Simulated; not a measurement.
# Zn/BeO/Ru: conductance against the thickness of the layer

How fast does the current through Zn/BeO/Ru fall with each added layer? The lower electrode is Zn hcp(0001), the upper one Ru hcp(0001); the barrier is BeO wurtzite(0001) (whole bilayers). In the first transport cell, after relaxation, the nearest pair of electrode and barrier is Zn–O at 2.13 Å, along the normal, at the lower face and Ru–Be at 2.68 Å, along the normal, at the upper one. All share a net of side 2.685 Å, which strains the lower electrode by +0.9 %, the upper one by -1.3 % and the barrier by -0.9 %, against typed lattice constants near PBE's. The first steps treat the bulk electrodes alone.

Calculated with an electronic-structure code; PBE DFT, plane waves, PAW files, in the first sound run; inputs show where later runs differ.

## (1) The structure

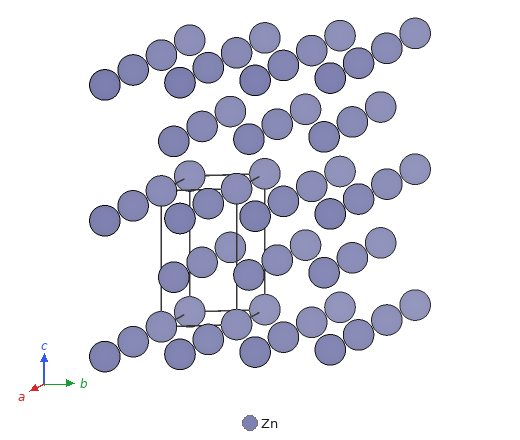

The cell as given, slightly off an axis (zinc blue). 3×3×2 cells are drawn. Some periodic images of atoms are drawn too.

## (2) Layer spacing of the electrode, electrode Zn hcp(0001), k-mesh 18×18×6

The electrode is held to the junction's net and relaxed along the normal; its spacing is used for the ideal lead layers.

Contents of input.yaml:

```yaml
crystal:
  lattice:
    - [2.685, 0.0, 0.0]
    - [-1.3425, 2.3252782092, 0.0]
    - [0.0, 0.0, 4.9174342105]
  atoms:
    - { symbol: Zn, position: [0.0, 0.0, 0.0] }
    - { symbol: Zn, position: [0.3333333333, 0.6666666667, 0.5] }
kpoints:
  mp_grid: { grid: [18, 18, 6] }
scf:
  occupations: { method: fermi_dirac, width: 0.1 }
  max_iter: 150
hamiltonian:
  xc: pbe
relax:
  f_tol: 0.01
  max_steps: 40
  cell: { fix: [a, b, angles] }
```

Command:

```sh
$ dft run input.yaml --threads 4 --pin off --max-ram 10240MiB --backend cpu --events-out ev --progress --plain --runs-dir out
```

Numbers of over 12 decimals in the logs are rounded to 6 here.

Output:

```text
Engine: dft, aarch64-unknown-linux-gnu
Pseudopotentials: kind: paw
Pseudopotential: Zn, paw, valence charge 12, recommended cutoff 420 eV (normal), Zn.paw
Functional definition: PBE
  parameter kappa = 0.804
  parameter beta = 0.066725
  exchange = pbe_x(kappa = kappa, mu = beta*pi^2/3)
  correlation = pbe_c(beta = beta)
Crystal: 2 atoms, lattice volume = 30.701 Å³
Basis set: ecut = 420 eV, 635 PW (Γ), exchange–correlation on 36×36×72 points (8 copies of the dense FFT grid, shifted against one another)
Bands: 16, of which v1, the nominal top of the filled ones, is band 12 counted from 1 (11 counted from 0)
Symmetry: 24 space group operations
Space group: P63/mmc (ITA 194), of the structure as read, at distance tolerance 3.1e-5 Å
k-points: 148 of 1944
Non-local potential: Zn, projectors of the file, l = 0: 2, l = 1: 2, l = 2: 3, l = 3: 1
PAW form: soft (Blöchl's): semilocal exchange-correlation on the pseudo side does not see the compensation charge
PAW one-centre angular grid: Zn, 590 points (default); XC on 64 Gauss nodes
Initial density: superposition of atomic densities (neutral atoms: chi_scale 0, normalization atom), corrected by the library's trained network
Initial wavefunctions: pseudopotential atomic-orbital guess
Functional: x = pbe(κ = 0.804, μ = 0.219515), c = pbe(β = 0.066725)
SCF iter   1: F=—  HF=-6638.056511 eV  |F-HF|=—  |Δ(HF+E_count)|=         —  Δρ=1.28e-3  dr2=2.92e-4  ethr=1.77e-3  ⟨swp⟩=5.0  Hψ=11657  notcnv=0
preconditioner: auto → none  [metal: Δε(μ)=0.015 eV  Ē_g=13.002 eV  σ=0.100 eV  W_gap=0.04  n_scr=4 (ndim 8)  ℏωp=32.8 eV  f_vac=0.000  D(μ)=0.53/eV (n_scr^D=2)  sad-step TF]
SCF iter   2: F=—  HF=-6638.056546 eV  |F-HF|=—  |Δ(HF+E_count)|=   3.53e-5  Δρ=8.43e-4  dr2=1.25e-4  ethr=1.22e-6  ⟨swp⟩=2.2  Hψ=5435  notcnv=0
SCF iter   3: F=—  HF=-6638.056523 eV  |F-HF|=—  |Δ(HF+E_count)|=   2.33e-5  Δρ=3.51e-4  dr2=1.99e-5  ethr=5.19e-7  ⟨swp⟩=2.0  Hψ=3928  notcnv=0
SCF iter   4: F=—  HF=-6638.056541 eV  |F-HF|=—  |Δ(HF+E_count)|=   1.87e-5  Δρ=1.24e-4  dr2=2.59e-6  ethr=8.30e-8  ⟨swp⟩=2.7  Hψ=4077  notcnv=0
iter 5 did not close the SCF: its close was put off for the readings that it lacked (scf_convergence_deferred on its scf_iter line)
SCF iter   5: F=-6638.056542 eV  HF=-6638.056542 eV  |F-HF|=6.79e-8  |Δ(HF+E_count)|=   2.10e-7  Δρ=2.10e-5  dr2=8.44e-8  ethr=1.08e-8  ⟨swp⟩=2.0  Hψ=4038  notcnv=0
SCF iter   6: F=-6638.056542 eV  HF=-6638.056542 eV  |F-HF|=1.62e-9  |Δ(HF+E_count)|=  7.68e-10  Δρ=3.55e-6  dr2=1.87e-9  ethr=3.51e-10  ⟨swp⟩=3.0  Hψ=10290  notcnv=0
SCF 1 converged in 6 iterations: F = -6638.056542 eV  dr2 = 1.87e-9
  greatest PAW one-centre occupation: 0.981 electrons in one spin orbital (limit 2), on the Zn atom at site 1 (counted from 0), in its partial waves of l = 2
relax step   1: F+E_penalty+E_count = -6638.05654160 eV  Δ(F+E_penalty+E_count) = +0.000e0 eV  max|allowed force component| = 8.327e-17 eV/Å  Δτ_max = 0.0000 Å  P = -1.134 GPa  Ω = 30.701 Å³  fix = [a, b, alpha, beta, gamma]  reactions: a -2.102, b -2.102 GPa  (6 SCF iters, dr2 threshold 1.00e-7 eV, accepted)
Crystal: 2 atoms, lattice volume = 30.868 Å³
Initial density: handed on by an earlier stage of this run
Initial wavefunctions: those handed on with the density
iter 1 solved again at ethr=3.06e-7 eV; its pass at ethr=3.10e-3 eV (dr2=7.34e-5 eV) is discarded
SCF iter   1: F=—  HF=-6638.057123 eV  |F-HF|=—  |Δ(HF+E_count)|=         —  Δρ=4.58e-4  dr2=5.45e-5  ethr=3.06e-7  ⟨swp⟩=3.1  Hψ=15482  notcnv=0
preconditioner: auto → none  [metal: Δε(μ)=0.054 eV  Ē_g=12.970 eV  σ=0.100 eV  W_gap=0.13  n_scr=4 (ndim 8)  ℏωp=32.7 eV  f_vac=0.000  D(μ)=0.52/eV (n_scr^D=2)]
SCF iter   2: F=—  HF=-6638.057112 eV  |F-HF|=—  |Δ(HF+E_count)|=   1.08e-5  Δρ=2.27e-4  dr2=7.55e-6  ethr=2.27e-7  ⟨swp⟩=2.0  Hψ=3948  notcnv=0
SCF iter   3: F=—  HF=-6638.057108 eV  |F-HF|=—  |Δ(HF+E_count)|=   4.70e-6  Δρ=7.98e-5  dr2=2.01e-6  ethr=3.15e-8  ⟨swp⟩=2.0  Hψ=4043  notcnv=0
SCF iter   4: F=-6638.057107 eV  HF=-6638.057107 eV  |F-HF|=1.47e-9  |Δ(HF+E_count)|=   4.00e-7  Δρ=1.78e-5  dr2=7.99e-8  ethr=8.33e-10  ⟨swp⟩=3.1  Hψ=10327  notcnv=0
SCF 2 converged in 4 iterations: F = -6638.057107 eV  dr2 = 7.99e-8
relax step   2: F+E_penalty+E_count = -6638.05710725 eV  Δ(F+E_penalty+E_count) = -5.656e-4 eV  max|allowed force component| = 1.850e-16 eV/Å  Δτ_max = 0.0000 Å  P = -1.430 GPa  Ω = 30.868 Å³  energy of the carried Pulay correction = -1.213e-4 eV  fix = [a, b, alpha, beta, gamma]  reactions: a -2.405, b -2.405 GPa  (4 SCF iters, dr2 threshold 2.00e-7 eV, accepted)
Crystal: 2 atoms, lattice volume = 31.174 Å³
Basis set: ecut = 420 eV, 647 PW (Γ), exchange–correlation on 36×36×72 points (8 copies of the dense FFT grid, shifted against one another)
iter 1 solved again at ethr=8.07e-7 eV; its pass at ethr=3.10e-3 eV (dr2=1.94e-4 eV) is discarded
SCF iter   1: F=—  HF=-6638.057450 eV  |F-HF|=—  |Δ(HF+E_count)|=         —  Δρ=8.21e-4  dr2=1.82e-4  ethr=8.07e-7  ⟨swp⟩=2.2  Hψ=16091  notcnv=0
preconditioner: auto → none  [metal: Δε(μ)=0.035 eV  Ē_g=12.926 eV  σ=0.100 eV  W_gap=0.09  n_scr=4 (ndim 8)  ℏωp=32.6 eV  f_vac=0.000  D(μ)=0.52/eV (n_scr^D=2)]
SCF iter   2: F=—  HF=-6638.057413 eV  |F-HF|=—  |Δ(HF+E_count)|=   3.75e-5  Δρ=4.13e-4  dr2=2.53e-5  ethr=7.57e-7  ⟨swp⟩=2.0  Hψ=3920  notcnv=0
SCF iter   3: F=—  HF=-6638.057398 eV  |F-HF|=—  |Δ(HF+E_count)|=   1.49e-5  Δρ=1.46e-4  dr2=6.90e-6  ethr=1.06e-7  ⟨swp⟩=2.0  Hψ=4036  notcnv=0
SCF iter   4: F=—  HF=-6638.057397 eV  |F-HF|=—  |Δ(HF+E_count)|=   1.29e-6  Δρ=3.51e-5  dr2=3.20e-7  ethr=2.87e-8  ⟨swp⟩=2.1  Hψ=4068  notcnv=0
SCF iter   5: F=-6638.057397 eV  HF=-6638.057397 eV  |F-HF|=7.21e-10  |Δ(HF+E_count)|=   4.95e-8  Δρ=4.56e-6  dr2=5.55e-9  ethr=8.33e-10  ⟨swp⟩=4.1  Hψ=8367  notcnv=0
SCF 3 converged in 5 iterations: F = -6638.057397 eV  dr2 = 5.55e-9
relax step   3: F+E_penalty+E_count = -6638.05739678 eV  Δ(F+E_penalty+E_count) = -2.895e-4 eV  max|allowed force component| = 4.626e-17 eV/Å  Δτ_max = 0.0000 Å  P = -1.941 GPa  Ω = 31.174 Å³  energy of the carried Pulay correction = -3.425e-4 eV  fix = [a, b, alpha, beta, gamma]  reactions: a -2.923, b -2.923 GPa  (5 SCF iters, dr2 threshold 2.00e-7 eV, accepted)
Initial wavefunctions: pseudopotential atomic-orbital guess (no wavefunctions were taken with the density)
iter 1 solved again at ethr=1.89e-7 eV; its pass at ethr=3.10e-3 eV (dr2=4.54e-5 eV) is discarded
SCF iter   1: F=—  HF=-6638.057707 eV  |F-HF|=—  |Δ(HF+E_count)|=         —  Δρ=1.17e-4  dr2=1.58e-7  ethr=1.89e-7  ⟨swp⟩=3.0  Hψ=18510  notcnv=0
preconditioner: auto → none  [metal: Δε(μ)=0.033 eV  Ē_g=12.915 eV  σ=0.100 eV  W_gap=0.08  n_scr=4 (ndim 8)  ℏωp=32.6 eV  f_vac=0.000  D(μ)=0.52/eV (n_scr^D=2)]
SCF iter   2: F=—  HF=-6638.057723 eV  |F-HF|=—  |Δ(HF+E_count)|=   1.63e-5  Δρ=6.79e-5  dr2=2.35e-7  ethr=6.57e-10  ⟨swp⟩=2.1  Hψ=4236  notcnv=0
SCF iter   3: F=—  HF=-6638.057727 eV  |F-HF|=—  |Δ(HF+E_count)|=   3.77e-6  Δρ=2.49e-5  dr2=2.32e-8  ethr=6.57e-10  ⟨swp⟩=2.0  Hψ=4148  notcnv=0
SCF iter   4: F=—  HF=-6638.057728 eV  |F-HF|=—  |Δ(HF+E_count)|=   6.64e-7  Δρ=3.88e-6  dr2=2.53e-10  ethr=9.65e-11  ⟨swp⟩=2.0  Hψ=4140  notcnv=0
SCF iter   5: F=-6638.057728 eV  HF=-6638.057728 eV  |F-HF|=8.19e-12  |Δ(HF+E_count)|=   1.88e-8  Δρ=1.75e-7  dr2=3.85e-12  ethr=1.00e-12  ⟨swp⟩=4.4  Hψ=12811  notcnv=0
SCF 4 converged in 5 iterations: F = -6638.057728 eV  dr2 = 3.85e-12
relax step   4: F+E_penalty+E_count = -6638.05772771 eV  Δ(F+E_penalty+E_count) = -3.309e-4 eV  max|allowed force component| = 4.626e-17 eV/Å  Δτ_max = 0.0000 Å  P = -1.941 GPa  Ω = 31.174 Å³  fix = [a, b, alpha, beta, gamma]  reactions: a -2.923, b -2.923 GPa  stress off target by 2.35e-2 GPa on what of the cell is left free  SCF on the basis re-selected at this cell (its energy is not comparable with the rows above)  (5 SCF iters)
basis re-selected at this cell: Δ(F+E_penalty+E_count) = -3.309e-4 eV, ΔP = +0.001 GPa vs the last step (what re-selecting the basis moved, of the pressure what is left beyond the Pulay correction that the steps carried, after the strain that the cell walked since its last selection, with what the two solves' SCF thresholds leave and, on support functions, any second-order correction that the steps lacked; it is no m [...]
SCF converged after 5 iterations
Free energy (F): -6638.057728 eV
Harris-Foulkes:  -6638.057728 eV  (|F-HF|=8.19e-12)
Internal energy: -6638.040891 eV  (E = F + TS)
E sigma→0 (E₀):  -6638.049310 eV
Entropy (-TS):   -0.016836 eV (-8.418 meV/atom)
Fermi energy:    10.713241 eV
--- Per-component energies (eV) ---
  E_band       = 90.206188
  E_kinetic    = 261.457540
  E_local      = -3105.954069  (includes V_loc(G=0)·N_el)
  E_nonlocal   = 1221.363530
  E_hartree    = 1301.094725
  E_xc         = -275.061512
  E_vxc        = -104.740762  (∫ρ·V_xc dr)
  E_paw        = -3649.949356  (= ΣΔE_a)
  E_vpaw       = -784.108903  (= ΣTr[D̂ρ^β])
  E_aug_tail   = -0.000693  (compensation charges beyond the density's cutoff)
  E_ewald      = -2390.991056
  E_smearing   = -0.016836  (= −TS)
  E_closure    = 0.000000  (closes the sum)
  Σ components = -6638.057728   (vs F -6638.057728, Δ=0.00e0)
--- Forces (eV/Å), atoms counted from 1 ---
  atom   1  Zn    -0.00000000    -0.00000000     0.00000000
  atom   2  Zn     0.00000000     0.00000000    -0.00000000
  max |Σ_I F_I| component: 5.55e-17 eV/Å
--- Stress (GPa, compression-positive) ---
       -2.922579      -0.000000       0.000000
        0.000000      -2.922579       0.000000
        0.000000       0.000000       0.023486
  P = ⅓ Tr σ = -1.9406 GPa (-19.406 kbar)
--- Relaxed structure (3 steps of the walk, 3 accepted, 1 SCFs on fresh bases) ---
  F+E_penalty+E_count = -6638.05772771 eV   max|allowed force component| = 4.626e-17 eV/Å   (the final SCF, on the basis selected at the relaxed cell)
  cell:  # Å, volume = 31.1745 Å³
    - [2.685000, 0, 0.0]
    - [-1.342500, 2.325278, 0.0]
    - [0.0, 0.0, 4.993207]
  atoms:
    - { symbol: Zn, position: [9.251858539620032e-18, -5.0885221963063393e-17, 0.0] }
    - { symbol: Zn, position: [0.333333, 0.666667, 0.5] }
```

It took 3.5 s on 4 threads of Arm Neoverse V2, shared host; peak memory 0.51 GiB; 11 s of CPU time.

The steps of the relaxation:

```
step  energy less that of the first step (eV)  largest force component (eV/Å)  pressure (GPa)  volume (Å³)
   1                                   0.0000                          0.0000           -1.13        30.70
   2                                  -0.0006                          0.0000           -1.43        30.87
   3                                  -0.0009                          0.0000           -1.94        31.17
  4*                                  -0.0012                          0.0000           -1.94        31.17
```

Relaxation steps marked * repeat the geometry before them on a plane-wave basis chosen anew for their cell, so energy and pressure can jump there.

Forces are held to the 24 operations that the run works with; a distortion that breaks them can't arise in this run.

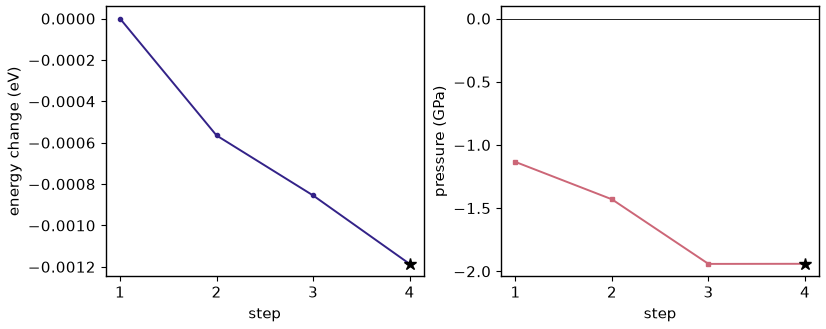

Energy and pressure along the relaxation. Stars mark steps on a basis chosen anew.

```
conventional cell, symmetrised  before  after  change
                         a (Å)   2.685  2.685  +0.0 %
                         b (Å)   2.685  2.685  +0.0 %
                         c (Å)   4.917  4.993  +1.5 %
              volume (Å³/atom)   15.35  15.59  +1.5 %
```

The relaxed structure:

```xyz
2
Lattice="2.6850 0.0000 0.0000 -1.3425 2.3253 0.0000 0.0000 0.0000 4.9932" Properties=species:S:1:pos:R:3 pbc="T T T"
Zn    0.0000    0.0000    0.0000
Zn    0.0000    1.5502    2.4966
```

This step gave:

| Item | Value |
| --- | --- |
| free energy | -6638.0577 eV |
| Fermi energy | 10.71 eV |
| pressure | -1.941 GPa |

## (3) The strained electrode, electrode Ru hcp(0001), k-mesh 18×18×7

System of this step: Ru. The structure is hexagonal, space group P6_3/mmc (No. 194). Conventional cell: a = 2.685 Å, b = 2.685 Å, c = 4.329 Å, α = 90.00°, β = 90.00°, γ = 120.00°. Nearest to Ru lie 12 Ru at 2.66 to 2.69 Å.

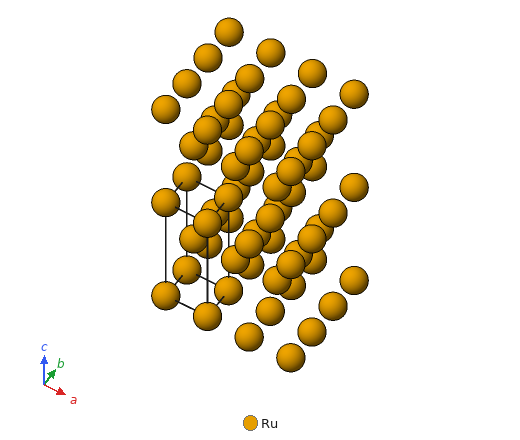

The cell of this step (ruthenium orange). 3×3×2 cells are drawn. Some periodic images of atoms are drawn too.

The electrode is held to the junction's net and relaxed along the normal; its spacing is used for the ideal lead layers.

input.yaml, the sections that differ from step 2:

```yaml
crystal:
  lattice:
    - [2.685, 0.0, 0.0]
    - [-1.3425, 2.3252782092, 0.0]
    - [0.0, 0.0, 4.3286415441]
  atoms:
    - { symbol: Ru, position: [0.0, 0.0, 0.0] }
    - { symbol: Ru, position: [0.3333333333, 0.6666666667, 0.5] }
kpoints:
  mp_grid: { grid: [18, 18, 7] }
# scf, hamiltonian, relax: as in step 2
```

Output:

```text
[...]
Crystal: 2 atoms, lattice volume = 27.025 Å³
Basis set: ecut = 420 eV, 537 PW (Γ), exchange–correlation on 36×36×60 points (8 copies of the dense FFT grid, shifted against one another)
Bands: 20, of which v1, the nominal top of the filled ones, is band 16 counted from 1 (15 counted from 0)
Symmetry: 24 space group operations
[...]
k-points: 148 of 2268
[...]
SCF iter   1: F=—  HF=-11757.379459 eV  |F-HF|=—  |Δ(HF+E_count)|=         —  Δρ=6.53e-3  dr2=2.21e-3  ethr=1.77e-3  ⟨swp⟩=5.0  Hψ=11439  notcnv=0
[...]
SCF iter   6: F=-11757.382953 eV  HF=-11757.382953 eV  |F-HF|=1.11e-9  |Δ(HF+E_count)|=   4.54e-8  Δρ=2.99e-6  dr2=1.95e-9  ethr=3.13e-10  ⟨swp⟩=4.0  Hψ=9556  notcnv=0
SCF 1 converged in 6 iterations: F = -11757.382953 eV  dr2 = 1.95e-9
[...]
relax step   1: F+E_penalty+E_count = -11757.38295254 eV  Δ(F+E_penalty+E_count) = +0.000e0 eV  max|allowed force component| = 7.401e-17 eV/Å  Δτ_max = 0.0000 Å  P = +6.139 GPa  Ω = 27.025 Å³  fix = [a, b, alpha, beta, gamma]  reactions: a +9.245, b +9.245 GPa  (6 SCF iters, dr2 threshold 1.00e-7 eV, accepted)
Crystal: 2 atoms, lattice volume = 27.020 Å³
[...]
SCF iter   6: F=-11757.382955 eV  HF=-11757.382955 eV  |F-HF|=1.82e-12  |Δ(HF+E_count)|=  3.64e-12  Δρ=7.62e-9  dr2=7.67e-15  ethr=1.00e-12  ⟨swp⟩=2.0  Hψ=6787  notcnv=0
SCF 2 converged in 6 iterations: F = -11757.382955 eV  dr2 = 7.67e-15
relax step   2: F+E_penalty+E_count = -11757.38295537 eV  Δ(F+E_penalty+E_count) = -2.828e-6 eV  max|allowed force component| = 1.388e-17 eV/Å  Δτ_max = 0.0000 Å  P = +6.207 GPa  Ω = 27.020 Å³  energy of the carried Pulay correction = +2.578e-6 eV  fix = [a, b, alpha, beta, gamma]  reactions: a +9.282, b +9.282 GPa  (6 SCF iters, dr2 threshold 1.32e-8 eV, accepted)
Crystal: 2 atoms, lattice volume = 27.022 Å³
[...]
SCF iter   6: F=-11757.382955 eV  HF=-11757.382955 eV  |F-HF|=0.00e0  |Δ(HF+E_count)|=  1.82e-12  Δρ=3.49e-9  dr2=2.14e-15  ethr=1.00e-12  ⟨swp⟩=1.5  Hψ=6638  notcnv=0
SCF 3 converged in 6 iterations: F = -11757.382955 eV  dr2 = 2.14e-15
relax step   3: F+E_penalty+E_count = -11757.38295466 eV  Δ(F+E_penalty+E_count) = +7.074e-7 eV  max|allowed force component| = 9.252e-18 eV/Å  Δτ_max = 0.0000 Å  P = +6.177 GPa  Ω = 27.022 Å³  energy of the carried Pulay correction = +1.436e-6 eV  fix = [a, b, alpha, beta, gamma]  reactions: a +9.266, b +9.266 GPa  (6 SCF iters, dr2 threshold 8.36e-9 eV, accepted)
[...]
SCF iter   1: F=—  HF=-11757.382916 eV  |F-HF|=—  |Δ(HF+E_count)|=         —  Δρ=1.59e-6  dr2=1.61e-10  ethr=1.35e-8  ⟨swp⟩=3.0  Hψ=20806  notcnv=0
eigensolver tolerance schedule: the retry pair's looser diagonalisation over-reported the residual by 26844.88 of it (diagonalisation noise at 0.13 of the residual, at the tolerance the schedule requests for it); recorded, not acted on — ethr = c·dr2/N_el stays at c = 1.0e-1
SCF iter   2: F=—  HF=-11757.382953 eV  |F-HF|=—  |Δ(HF+E_count)|=   3.69e-5  Δρ=6.84e-7  dr2=7.22e-11  ethr=1.00e-12  ⟨swp⟩=3.0  Hψ=7839  notcnv=0
[...]
SCF iter   7: F=-11757.382953 eV  HF=-11757.382953 eV  |F-HF|=3.64e-12  |Δ(HF+E_count)|=  5.46e-12  Δρ=7.32e-9  dr2=3.89e-15  ethr=1.00e-12  ⟨swp⟩=2.3  Hψ=9000  notcnv=0
SCF 4 converged in 7 iterations: F = -11757.382953 eV  dr2 = 3.89e-15
relax step   4: F+E_penalty+E_count = -11757.38295337 eV  Δ(F+E_penalty+E_count) = +1.284e-6 eV  max|allowed force component| = 4.626e-18 eV/Å  Δτ_max = 0.0000 Å  P = +6.177 GPa  Ω = 27.022 Å³  fix = [a, b, alpha, beta, gamma]  reactions: a +9.266, b +9.266 GPa  stress off target by 2.55e-4 GPa on what of the cell is left free  SCF on the basis re-selected at this cell (its energy is not comparable with the rows above)  (7 SCF iters)
basis re-selected at this cell: Δ(F+E_penalty+E_count) = +1.284e-6 eV, ΔP = +0.000 GPa vs the last step (what re-selecting the basis moved, of the pressure what is left beyond the Pulay correction that the steps carried, after the strain that the cell walked since its last selection, with what the two solves' SCF thresholds leave and, on support functions, any second-order correction that the steps lacked; it is no m [...]
SCF converged after 7 iterations
Free energy (F): -11757.382953 eV
[...]
Internal energy: -11757.328266 eV  (E = F + TS)
E sigma→0 (E₀):  -11757.355610 eV
Entropy (-TS):   -0.054688 eV (-27.344 meV/atom)
Fermi energy:    23.672970 eV
[...]
--- Stress (GPa, compression-positive) ---
        9.265528       0.000000       0.000000
        0.000000       9.265528       0.000000
        0.000000       0.000000       0.000255
  P = ⅓ Tr σ = 6.1771 GPa (61.771 kbar)
--- Band table (eV; the first three rows and the last of 148) ---
  k-point 0: bands = [... 12 lower, 21.0643, 21.7086, 21.7086, 22.4072, 22.4072, 24.7485, 24.8623, 24.8623]
  k-point 1: bands = [... 12 lower, 20.9668, 21.5921, 21.5921, 22.6737, 22.6737, 24.0416, 24.8593, 24.8593]
  k-point 2: bands = [... 12 lower, 20.8514, 21.3221, 21.3221, 22.5713, 23.2613, 23.2613, 24.7646, 24.7646]
  k-point 147: bands = [... 12 lower, 20.9191, 20.9191, 22.3266, 22.6748, 24.9274, 24.9274, 32.1401, 32.1401]
--- Relaxed structure (3 steps of the walk, 3 accepted, 1 SCFs on fresh bases) ---
[...]
cell:  # Å, volume = 27.0223 Å³
    - [2.685000, 0, 0.0]
    - [-1.342500, 2.325278, 0.0]
    - [0.0, 0.0, 4.328157]
  atoms:
    - { symbol: Ru, position: [9.251858539620035e-18, -5.08852219630634e-17, 0.0] }
    - { symbol: Ru, position: [0.333333, 0.666667, 0.5] }
```

The job ended after 3.1 s (4 threads; peak memory 0.51 GiB; 11 s of CPU time).

Little changed from the start: no atom moved by 0.005 Å and no cell edge by 0.1 %.

Numbers from this step:

```yaml
free_energy: -11757.3830 eV
fermi_energy: 23.67 eV
pressure: 6.177 GPa
```

(Part 1 of 6 ends here.)

[Logs are printed without paths, hosts, clocks, repeated set-up lines and the standing remarks that a program may print on its own settings, such as how far it seeks lower states.]

[Hosts, paths, dates, database ids (printed as entryN), source tags and the programs' standing remarks are cut or masked in the printed files.]
